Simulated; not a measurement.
**C₂H₆FIn (SMILES C[CH](F)[InH2]): density, localisation and related maps**

| atom | x (Å) | y (Å) | z (Å) |
| --- | --- | --- | --- |
| C | -0.1408 | 1.2536 | -0.5753 |
| C | 0.6338 | 0.1800 | 0.1372 |
| F | 0.8702 | 0.5971 | 1.4678 |
| In | -0.3852 | -1.7455 | 0.4238 |
| H | 0.3913 | 2.2105 | -0.5415 |
| H | -1.1319 | 1.3976 | -0.1391 |
| H | -0.2719 | 0.9793 | -1.6266 |
| H | 1.6212 | 0.0551 | -0.3158 |
| H | -2.0799 | -1.6962 | 0.7627 |
| H | 0.4931 | -3.2315 | 0.4066 |

Geometry: PBE0-D4/def2-TZVP; core potentials replace the inner electrons of In.

Theory: RKS PBE0-D4/def2-TZVPP.

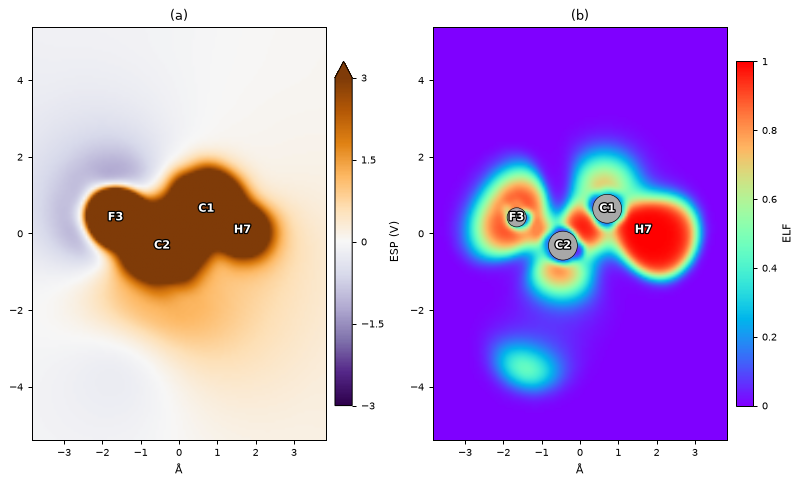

Figure 1. (a) molecular electrostatic potential; (b) ELF on the plane of atoms C1, C2 and F3. Grey discs cover the atomic cores in the ELF map.

### Read the bonding off the picture.

Atoms in the plane: C, F and H. C–F (1.41 Å): the ELF peaks at about 0.80 between the atoms: a polar covalent bond. C–C (1.50 Å): the ELF peaks at about 0.95 between the atoms; a covalent bond. C–H (1.09 Å): the ELF climbs to about 1 towards the hydrogen, as it does in any bond to H; an ordinary covalent bond to hydrogen. The ELF also peaks beside F3, away from the bonds: lone-pair regions. In this plane, outside the dense part of the molecule, the potential is most negative (−1.2 V) near F3.

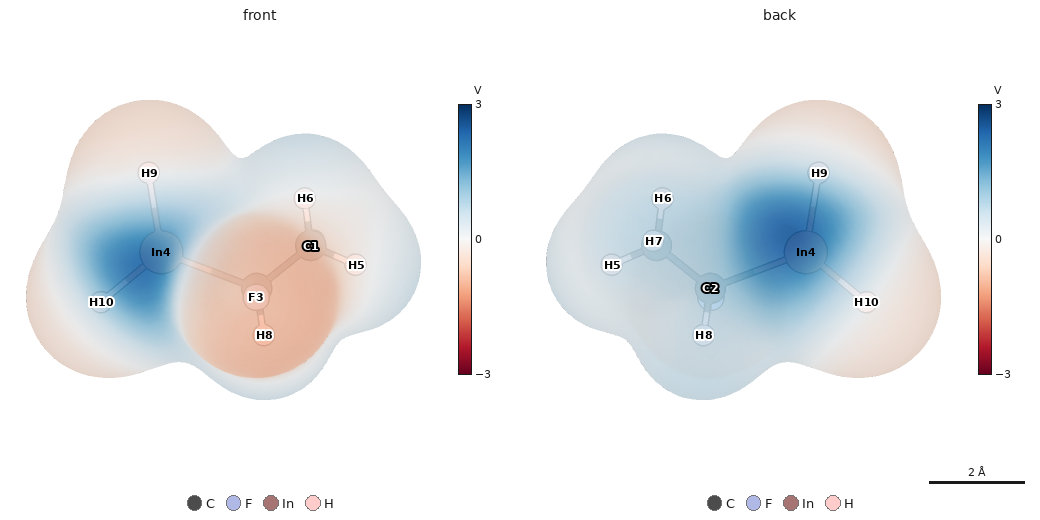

Figure 2. The electrostatic potential painted on the density surface at 0.001 e/bohr³, seen from the front and from behind; the colour scale runs from red (negative) to blue (positive).

### Describe the electrostatic potential map.

The most negative region (about −1.0 V) lies over F3, the most positive (about +2.4 V) over In4.

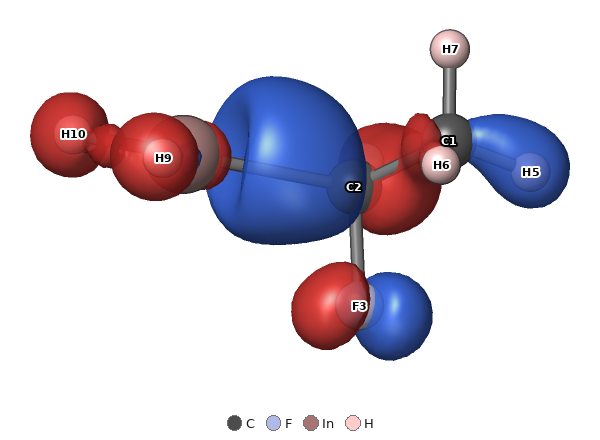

Figure 3. The HOMO at ±0.15 Å⁻³ᐟ² (blue and red are the two phases), seen from one side.

### What is the character of this orbital?

Its weight (Hirshfeld) is mainly on C2 (about 35 %), In4 (about 25 %), F3 (about 15 %) and C1 (about 5 %). Its energy is −7.04 eV.

Time and hardware: a run of the PBE0-D4/def2-TZVPP single point behind this (10 atoms in its input) needed 4.5 s on 2 threads of Arm Neoverse V1. The command was `dft run in.yaml --threads 2 --pin off --events-out ev --progress --plain --max-ram 4352MiB`. The host was shared, so the time is rough. The program was a development build.
